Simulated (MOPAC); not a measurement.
Geometry relaxation, with input and output: C2H5AlO2 (part 1 of 2)

System: C2H5AlO2.
Method: PM6, closed shell, COSMO solvent (MOPAC 23.2.5).

The run did not end well. The geometry comes from this level: GFN2-xTB.

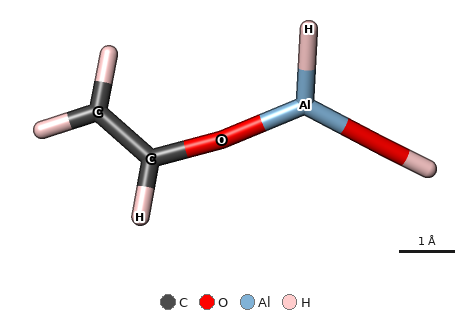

**Figure 1.** The starting structure (stick view, seen on its broad side). Sticks mark near contacts. Bond lengths as drawn: Al–H 1.49 Å, Al–O 1.64 to 1.66 Å, C–C 1.32 Å, C–H 1.07 to 1.09 Å, C–O 1.35 Å and H–O 0.95 Å.

## Input file (job.mop)
```
PM6 ITRY=300 BFGS SINGLET SHIFT=5 NSPA=32 EPS=80 CYCLES=200 RSOLV=3.0 AUX(PRECISION=9) THREADS=1
mol.xyz

C    0.000000  1    0.000000  1    0.000000  1     0   0   0
C    1.321251  1    0.000000  1    0.000000  1     1   0   0
O    1.345081  1  124.076017  1    0.000000  1     2   1   0
Al   1.657799  1  172.394953  1   16.823949  1     3   2   1
O    1.639131  1  126.660981  1  193.966485  1     4   3   2
H    1.073653  1  120.981130  1  179.800957  1     1   2   3
H    1.076212  1  121.097362  1  359.772742  1     1   2   3
H    1.085784  1  121.831497  1  180.154949  1     2   1   3
H    1.494431  1  116.228925  1   14.145139  1     4   3   2
H    5.069930  1  138.616287  1  343.942087  1     2   1   3
```

## File mol.xyz
```
10

C     -1.146990    -1.852990     0.527380
C      0.049960    -1.300570     0.438790
O      0.264800    -0.019640     0.089070
Al     0.316820     1.591720    -0.297080
O      1.513550     2.366030    -1.106420
H     -1.260920    -2.882890     0.808550
H     -2.037770    -1.285520     0.320690
H      0.956300    -1.861510     0.645720
H     -0.849310     2.414920     0.145420
H      2.193560     2.830460    -1.572120
```

Machine: 1 thread of Arm Neoverse N1, 98 GiB of memory available, shared host.

Launch command:
```bash
obabel mol.xyz -omopin -xk "PM6 ITRY=300 BFGS SINGLET SHIFT=5 NSPA=32 EPS=80 CYCLES=200 RSOLV=3.0 AUX(PRECISION=9) THREADS=1" -O job.mop
mopac job.mop
```

## Log
```
MOPAC v23.2.5
PM6 CALCULATION RESULTS

 *  PM6        - The PM6 Hamiltonian to be used
 *  SINGLET    - SPIN STATE DEFINED AS A SINGLET
 *  EPS=80     - USE COSMO IMPLICIT SOLVATION MODEL
 *  RSOLV=  3.000
 *  NSPA=   32
 *  BFGS       - USE THE BFGS GEOMETRY OPTIMIZER
 *  THREADS=1  - MULTI-THREADING NOT USED
 *  CYCLES=    - DO A MAXIMUM OF 200 STEPS
 *  SHIFT      - A DAMPING FACTOR OF    5.00 DEFINED
 *  ITRY=      - DO A MAXIMUM OF   300 ITERATIONS FOR SCF
 *  AUX        - OUTPUT AUXILIARY INFORMATION
PM6 ITRY=300 BFGS SINGLET SHIFT=5 NSPA=32 EPS=80 CYCLES=200 RSOLV=3.0 AUX(PRECISION=9) THREADS=1
 mol.xyz

  ATOM    CHEMICAL      BOND LENGTH      BOND ANGLE     TWIST ANGLE
 NUMBER    SYMBOL       (ANGSTROMS)      (DEGREES)       (DEGREES)
   (I)                     NA:I           NB:NA:I       NC:NB:NA:I       NA    NB    NC
     1       C          0.00000000  *    0.0000000  *    0.0000000  *     0     0     0
     2       C          1.32125100  *    0.0000000  *    0.0000000  *     1     0     0
     3       O          1.34508100  *  124.0760170  *    0.0000000  *     2     1     0
     4      Al          1.65779900  *  172.3949530  *   16.8239490  *     3     2     1
     5       O          1.63913100  *  126.6609810  * -166.0335150  *     4     3     2
     6       H          1.07365300  *  120.9811300  *  179.8009570  *     1     2     3
     7       H          1.07621200  *  121.0973620  *   -0.2272580  *     1     2     3
     8       H          1.08578400  *  121.8314970  * -179.8450510  *     2     1     3
     9       H          1.49443100  *  116.2289250  *   14.1451390  *     4     3     2
    10       H          5.06993000  *  138.6162870  *  -16.0579130  *     2     1     3

          CARTESIAN COORDINATES

    NO.       ATOM           X           Y           Z

     1         C          0.0000      0.0000      0.0000
     2         C          1.3213      0.0000      0.0000
     3         O          2.0749      1.1141      0.0000
     4        Al          2.8216      2.5929      0.0635
     5         O          4.2838      2.9789     -0.5688
     6         H         -0.5527     -0.9205     -0.0032
     7         H         -0.5559      0.9215      0.0037
     8         H          1.8939     -0.9225     -0.0025
     9         H          2.0797      3.6774      0.7753
    10         H          5.1252      3.2209     -0.9271

           Empirical Formula: C2 H5 O2 Al  =    10 atoms

      MOLECULAR POINT GROUP   :   C1

 SINGLET STATE CALCULATION

      RHF CALCULATION, NO. OF DOUBLY OCCUPIED LEVELS = 14

          Geometry optimization using BFGS
 CYCLE:     1 TIME:   0.023 TIME LEFT:  2.00D  GRAD.:   125.166 HEAT: -59.14895
 CYCLE:     2 TIME:   0.016 TIME LEFT:  2.00D  GRAD.:   159.755 HEAT: -60.53176
 CYCLE:     3 TIME:   0.016 TIME LEFT:  2.00D  GRAD.:   188.714 HEAT: -61.64264
 CYCLE:     4 TIME:   0.012 TIME LEFT:  2.00D  GRAD.:   232.010 HEAT: -65.22149
 CYCLE:     5 TIME:   0.012 TIME LEFT:  2.00D  GRAD.:   215.588 HEAT: -69.55067
 CYCLE:     6 TIME:   0.012 TIME LEFT:  2.00D  GRAD.:   200.108 HEAT: -71.00096
 CYCLE:     7 TIME:   0.012 TIME LEFT:  2.00D  GRAD.:   126.938 HEAT: -73.74679
 CYCLE:     8 TIME:   0.008 TIME LEFT:  2.00D  GRAD.:   135.129 HEAT: -78.89392
 CYCLE:     9 TIME:   0.016 TIME LEFT:  2.00D  GRAD.:   109.586 HEAT: -79.56439
 CYCLE:    10 TIME:   0.020 TIME LEFT:  2.00D  GRAD.:   113.053 HEAT: -85.69077
 CYCLE:    11 TIME:   0.012 TIME LEFT:  2.00D  GRAD.:   190.710 HEAT: -87.72512
 CYCLE:    12 TIME:   0.012 TIME LEFT:  2.00D  GRAD.:   126.067 HEAT: -92.70107
 CYCLE:    13 TIME:   0.008 TIME LEFT:  2.00D  GRAD.:   145.972 HEAT: -96.00196
 CYCLE:    14 TIME:   0.016 TIME LEFT:  2.00D  GRAD.:    39.389 HEAT: -97.26176
 CYCLE:    15 TIME:   0.008 TIME LEFT:  2.00D  GRAD.:    48.824 HEAT: -98.19884
 CYCLE:    16 TIME:   0.012 TIME LEFT:  2.00D  GRAD.:    41.820 HEAT: -98.81201
 CYCLE:    17 TIME:   0.008 TIME LEFT:  2.00D  GRAD.:    19.905 HEAT: -99.64839
 CYCLE:    18 TIME:   0.008 TIME LEFT:  2.00D  GRAD.:    24.602 HEAT: -99.80310
 CYCLE:    19 TIME:   0.012 TIME LEFT:  2.00D  GRAD.:    31.989 HEAT: -99.88893
 CYCLE:    20 TIME:   0.008 TIME LEFT:  2.00D  GRAD.:    22.589 HEAT: -100.0962
 CYCLE:    21 TIME:   0.008 TIME LEFT:  2.00D  GRAD.:    22.242 HEAT: -100.1229
 TEST ON X SATISFIED
                    HOWEVER, A COMPONENT OF GRADIENT IS LARGER THAN  1.00

 CYCLE:    22 TIME:   0.035 TIME LEFT:  2.00D  GRAD.:    22.225 HEAT: -100.1232

          HERBERTS TEST SATISFIED - GEOMETRY OPTIMIZED

 -------------------------------------------------------------------------------
 PM6 ITRY=300 BFGS SINGLET SHIFT=5 NSPA=32 EPS=80 CYCLES=200 RSOLV=3.0 AUX(PRECISION=9) THREADS=1
 mol.xyz

     HERBERTS TEST WAS SATISFIED IN BFGS
     SCF FIELD WAS ACHIEVED

                              PM6 CALCULATION

          FINAL HEAT OF FORMATION =       -100.12321 KCAL/MOL =    -418.91551 KJ/MOL
          VAN DER WAALS AREA      =        149.61 SQUARE ANGSTROMS

          DIELECTRIC ENERGY       =         -0.51824 EV
          COSMO AREA              =        149.61 SQUARE ANGSTROMS
          COSMO VOLUME            =        134.68 CUBIC ANGSTROMS

          GRADIENT NORM           =         22.22536          =       7.02827 PER ATOM
          IONIZATION POTENTIAL    =          9.720629 EV
          HOMO LUMO ENERGIES (EV) =         -9.721  1.005
          NO. OF FILLED LEVELS    =         14
          MOLECULAR WEIGHT        =         88.0418         POINT GROUP:  C1

          MOLECULAR DIMENSIONS (Angstroms)

            Atom       Atom       Distance
            H    10    H     6     6.36043
            H     8    H     9     3.43461
            H     8    H     7     1.68299

          SCF CALCULATIONS        =         42

          WALL-CLOCK TIME         =      0.309 SECONDS
          COMPUTATION TIME        =      0.310 SECONDS

       FINAL  POINT  AND  DERIVATIVES

   PARAMETER     ATOM    TYPE            VALUE        GRADIENT
      1          1  C    CARTESIAN X     0.010001      0.000000  KCAL/ANGSTROM
      2          1  C    CARTESIAN Y     0.010001      0.000000  KCAL/ANGSTROM
      3          1  C    CARTESIAN Z     0.010000     -0.000000  KCAL/ANGSTROM
      4          2  C    BOND            1.335119     -0.598068  KCAL/ANGSTROM
      5          2  C    ANGLE          -0.572958      0.000000  KCAL/RADIAN
      6          2  C    DIHEDRAL       -0.572958      0.000000  KCAL/RADIAN
      7          3  O    BOND            1.367193     -8.640293  KCAL/ANGSTROM
      8          3  O    ANGLE         124.626466    -14.430658  KCAL/RADIAN
      9          3  O    DIHEDRAL       -0.572958      0.000000  KCAL/RADIAN
     10          4 Al    BOND            1.773249      0.648000  KCAL/ANGSTROM
     11          4 Al    ANGLE         114.371612     -8.285980  KCAL/RADIAN
     12          4 Al    DIHEDRAL       38.116364     -0.919095  KCAL/RADIAN
     13          5  O    BOND            1.744330     -5.308406  KCAL/ANGSTROM
     14          5  O    ANGLE         110.263686      3.040548  KCAL/RADIAN
     15          5  O    DIHEDRAL      203.680500      2.045241  KCAL/RADIAN
     16          6  H    BOND            1.082340      0.064613  KCAL/ANGSTROM
     17          6  H    ANGLE         121.320254     -0.240677  KCAL/RADIAN
     18          6  H    DIHEDRAL      178.424949      0.254667  KCAL/RADIAN
     19          7  H    BOND            1.075458     -0.263233  KCAL/ANGSTROM
     20          7  H    ANGLE         127.909482      0.532896  KCAL/RADIAN
     21          7  H    DIHEDRAL      359.643331      0.165069  KCAL/RADIAN
     22          8  H    BOND            1.090724     -0.530411  KCAL/ANGSTROM
     23          8  H    ANGLE         126.531246      0.716891  KCAL/RADIAN
     24          8  H    DIHEDRAL      183.795632     -0.311103  KCAL/RADIAN
     25          9  H    BOND            1.549640      1.560492  KCAL/ANGSTROM
     26          9  H    ANGLE         123.175061     -0.082230  KCAL/RADIAN
     27          9  H    DIHEDRAL       23.706336      0.248247  KCAL/RADIAN
     28         10  H    BOND            4.749629      1.483104  KCAL/ANGSTROM
     29         10  H    ANGLE         106.881943      8.926303  KCAL/RADIAN
     30         10  H    DIHEDRAL      374.100870     -3.660526  KCAL/RADIAN

  ATOM    CHEMICAL      BOND LENGTH      BOND ANGLE     TWIST ANGLE
 NUMBER    SYMBOL       (ANGSTROMS)      (DEGREES)       (DEGREES)
   (I)                     NA:I           NB:NA:I       NC:NB:NA:I       NA    NB    NC
     1       C          0.01000086  *    0.0100012  *    0.0100002  *     0     0     0
     2       C          1.33511920  *   -0.5729578  *   -0.5729578  *     1     0     0
     3       O          1.36719308  *  124.6264662  *   -0.5729578  *     2     1     0
     4      Al          1.77324851  *  114.3716118  *   38.1163641  *     3     2     1
     5       O          1.74433005  *  110.2636857  * -156.3195000  *     4     3     2
     6       H          1.08234006  *  121.3202542  *  178.4249486  *     1     2     3
     7       H          1.07545777  *  127.9094816  *   -0.3566692  *     1     2     3
     8       H          1.09072426  *  126.5312459  * -176.2043676  *     2     1     3
     9       H          1.54963996  *  123.1750611  *   23.7063357  *     4     3     2
    10       H          4.74962918  *  106.8819431  *   14.1008698  *     2     1     3

                             CARTESIAN COORDINATES

   1    C        0.010000862     0.010001227     0.010000164
   2    C        1.345120063     0.010001227     0.010000164
   3    O        2.121991862     1.135028841     0.010000164
   4   Al        1.492076073     2.459253263     1.007018748
   5    O        2.119648898     3.987727136     0.447905809
   6    H       -0.552622374    -0.914265624    -0.015414179
   7    H       -0.650777356     0.858502060     0.015282194
   8    H        1.994385763    -0.864508575    -0.048017757
   9    H        0.523763137     2.238511281     2.196567837
  10    H        2.724415404     4.417999025     1.117283821

           Empirical Formula: C2 H5 O2 Al  =    10 atoms

      MOLECULAR POINT GROUP   :   C1

                  EIGENVALUES
 -29.88732 -27.88108 -26.08103 -20.89803 -17.21040 -16.72928 -16.28231 -14.92985
 -13.95897 -12.93295 -12.50167 -12.11041 -11.42684  -9.72063   1.00451   1.72193
   1.86083   3.44791   4.47083   5.20318   5.51821   5.74395   6.25462   6.55221
   6.78921  93.65907  93.83522  93.99573  95.71113  95.74141

              NET ATOMIC CHARGES AND DIPOLE CONTRIBUTIONS
```
